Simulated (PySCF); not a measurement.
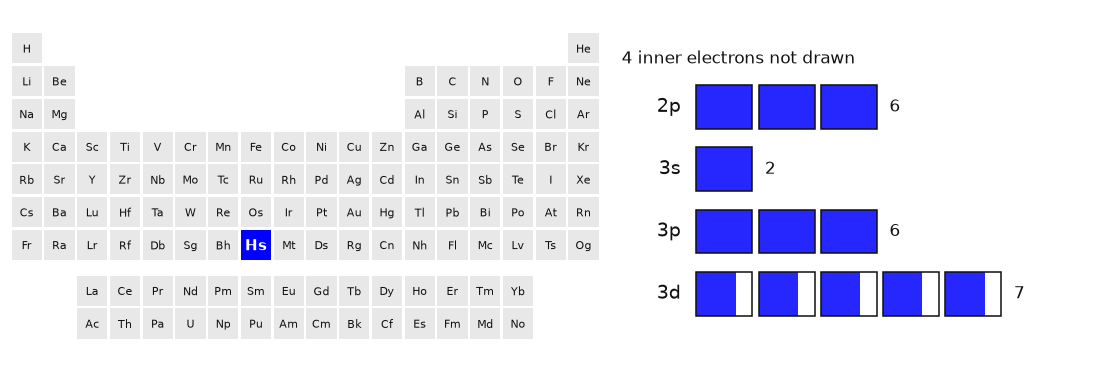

**Figure 1.** Left, the place of hassium in the periodic table; right, the outer shells of the nominal configuration: a box for each of the 2l + 1 orbitals, shaded by the share of the shell that is filled, with the electron count at the right.

Run report: Hs⁸³⁺, atomic calculation

- system: Hs⁸³⁺, configuration 1s2 2s2 2p6 3s2 3p6 3d7, multiplicity 4.
- method: unrestricted revPBE, even-tempered 16s13p7d4f3g, spin-free X2C-1e, Gaussian nucleus (PySCF)

## Input
```python
from pyscf import gto, scf, dft, mp, cc
mol = gto.M(atom="Hs 0 0 0", charge=83, spin=3, symmetry="D2h",
            basis=gto.etbs([(0, 16, 31, 2.5), (1, 13, 40, 2.5), (2, 7, 40, 2.5), (3, 4, 150, 2.7), (4, 3, 230, 2.7)]),
            nucmod="G")
mf = dft.UKS(mol, xc="PBE_R,PBE").sfx2c1e()
mf.irrep_nelec = {'Ag': (5, 4), 'B1g': (1, 1), 'B2g': (1, 0), 'B3g': (1, 0), 'B1u': (2, 2), 'B2u': (2, 2), 'B3u': (2, 2)}
mf.kernel()
```

The script is an equivalent of what the driver set up; the driver started from orbitals of its own, so the log can be shorter than this script's would be, and it computed the properties (radii, ⟨L²⟩, response) afterwards. It held the occupations shell by shell, which the script's counts by irreducible representation don't always enforce.

Hardware: 1 CPU thread, shared host.

## The program's output (extracts)
```
damping factor = 0
level_shift factor = 0
DIIS = <class 'pyscf.scf.diis.CDIIS'>
diis_start_cycle = 1
diis_space = 10
diis_damp = 0
SCF conv_tol = 1e-09
SCF conv_tol_grad = None
number electrons alpha = 14  beta = 11
XC functionals = PBE_R,PBE
    Y. Zhang and W. Yang.,  Phys. Rev. Lett. 80, 890 (1998)
    J. P. Perdew, K. Burke, and M. Ernzerhof.,  Phys. Rev. Lett. 77, 3865 (1996)
    J. P. Perdew, K. Burke, and M. Ernzerhof.,  Phys. Rev. Lett. 78, 1396 (1997)
cycle= 1 E= -34670.0937666999  delta_E= -0.0566  |g|= 0.115  |ddm|= 0.0149
cycle= 2 E= -34670.0937682122  delta_E= -1.51e-06  |g|= 0.00208  |ddm|= 0.000123
cycle= 3 E= -34670.0937682135  delta_E= -1.27e-09  |g|= 5.58e-05  |ddm|= 3.64e-06
cycle= 4 E= -34670.0937682135  delta_E= 3.64e-11  |g|= 2.42e-06  |ddm|= 2.51e-07
converged SCF energy = -34670.0937682135  <S^2> = 3.7500135  2S+1 = 4.0000068
```

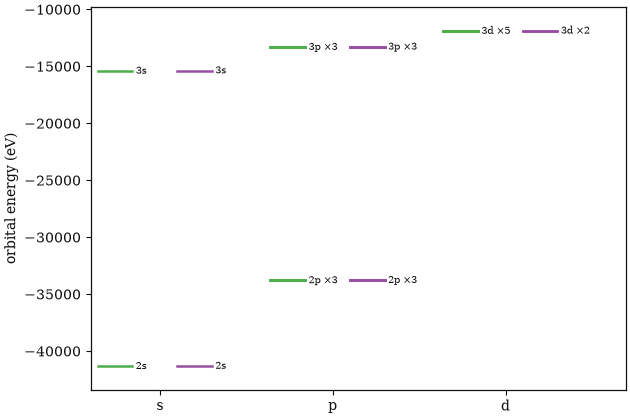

**Figure 2.** Orbital energies of the mean field, from the top down to −41.34 keV, by angular momentum, α spin at the left of each column and β at the right; ×n counts the orbitals under one label. The highest filled orbital is 3d β at −11.89 keV, the lowest empty one d β at −11.87 keV.

## Results in brief

```
      quantity                    value
       outcome                converged
  total energy      −34670.0938 hartree
          ⟨S²⟩                    3.750
          ⟨L²⟩                    12.00
SCF iterations                        4
      CPU time  2.5 s (integrals apart)
```
